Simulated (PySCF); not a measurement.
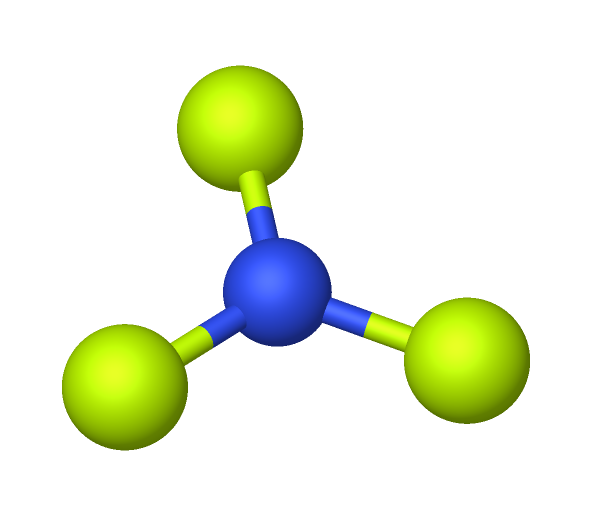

Ball-and-stick drawing of a structure. Every bond is drawn as one stick, whatever its order. Colours: nitrogen blue, beryllium green.

Charge 0, quartet. The computed structure is the end point of a PBE0/def2-TZVP optimisation.

> Which formula does it have?

Be3N, 4 atoms: 3 beryllium and 1 nitrogen.

> How many sets of symmetry-equivalent atoms are there?

2: 1 N, 3 Be.

The parts below concern this one geometry. Atoms keep their numbers from picture to picture.

Shape

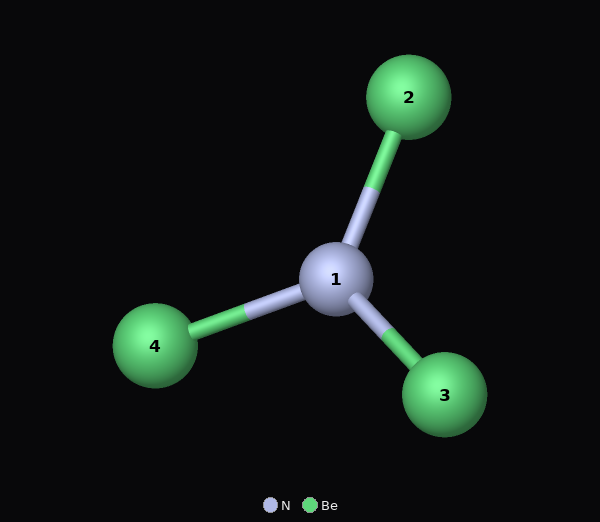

Atoms carry their numbers in the input.

> Describe the coordination of atom 1.

N1 has 3 neighbours (Be2 at 1.51, Be3 at 1.51, Be4 at 1.51 Å); the arrangement is trigonal planar.

Thermal motion

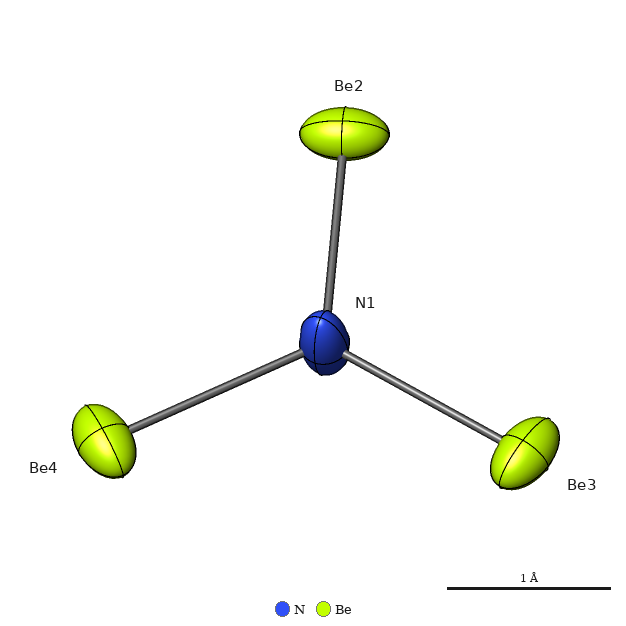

Displacement ellipsoids at the 50 % level, enlarged 2 times, from the internal vibrations of the free molecule (harmonic, no overall translation or rotation; no half-axis is drawn under 0.075 Å). Vibrations computed with UKS-based PBE0, N def2-TZVP, Be def2-TZVP; non-relativistic; density fitting (PySCF 2.14.0). Temperature: 298 K.

List U_eq and the three principal root-mean-square amplitudes for each kind of atom.

```json
{"atom": "N1", "U_eq (Å²)": "0.0047", "rms amplitudes (Å)": "0.050, 0.050, 0.096"}
{"atom": "Be2, Be3, Be4", "U_eq (Å²)": "0.0045", "rms amplitudes (Å)": "0.050, 0.056, 0.089"}
```

Charges

The questions are on atomic polar tensor charges. Properties computed with UKS-based PBE0, N def2-TZVP, Be def2-TZVP; non-relativistic; density fitting (PySCF 2.14.0).

Give the atomic polar tensor charges atom by atom.

```csv
atom,value (e)
N1,−0.67
Be2,0.22
Be3,0.22
Be4,0.22
```

Vibrations

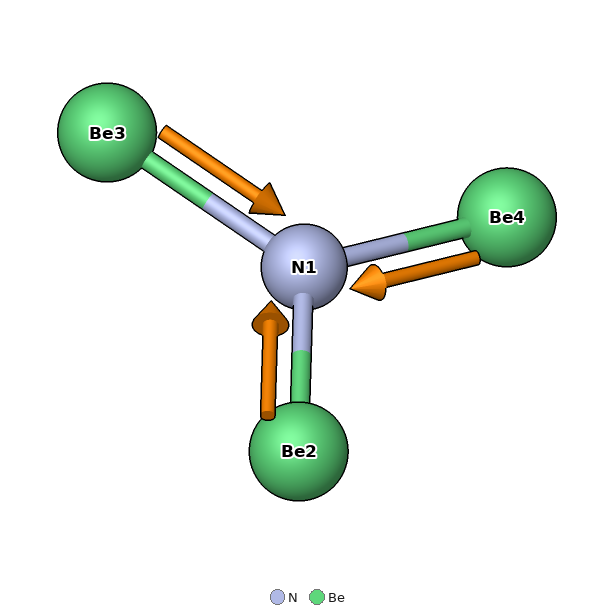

The arrows show one normal mode. Harmonic vibrations computed with UKS-based PBE0, N def2-TZVP, Be def2-TZVP; non-relativistic; density fitting (PySCF 2.14.0) at a stationary point of the same level.

> Describe the motion.

Mostly in-phase stretching of 3 Be–N bonds.

> Estimate its harmonic wavenumber.

892 cm⁻¹, symmetry a1' in D3h, infrared intensity 0.0 km/mol; it is mode 4 of 6 counted from the lowest.

This isn't the lowest structure that the search found: a doublet minimum of C2v symmetry lies 14 kJ/mol lower at the level of the geometry.

Of two of the runs behind this (PySCF; inputs of 4 atoms), the shorter took 7.6 s of wall time and the longer 26 s, on 2 to 4 threads of Arm Neoverse N1 (where recorded). Some hosts were shared, so the times are rough.
